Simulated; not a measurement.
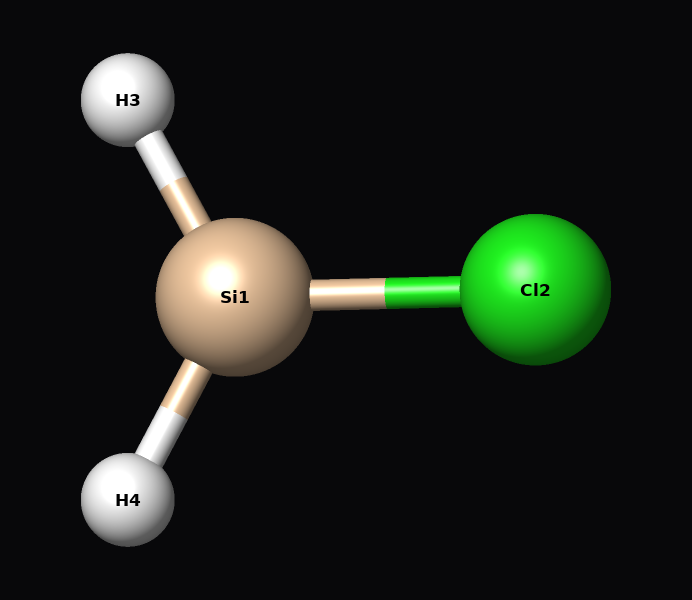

Numbered structure. Charge +1, singlet. The computed structure is the end point of a PBE0-D4/def2-TZVP optimisation. No frequency run is at hand to confirm it as a minimum.

Give these bond angles: Cl2–Si1–H3, H3–Si1–H4.

```json
{"angle": "Cl2–Si1–H3", "degrees": "118.2"}
{"angle": "H3–Si1–H4", "degrees": "123.6"}
```

Time and hardware: the PBE0-D4/def2-TZVP relaxation behind this took 4.3 s (wall time) on 2 threads of Intel Xeon Platinum 8375C. Shared host; development build.
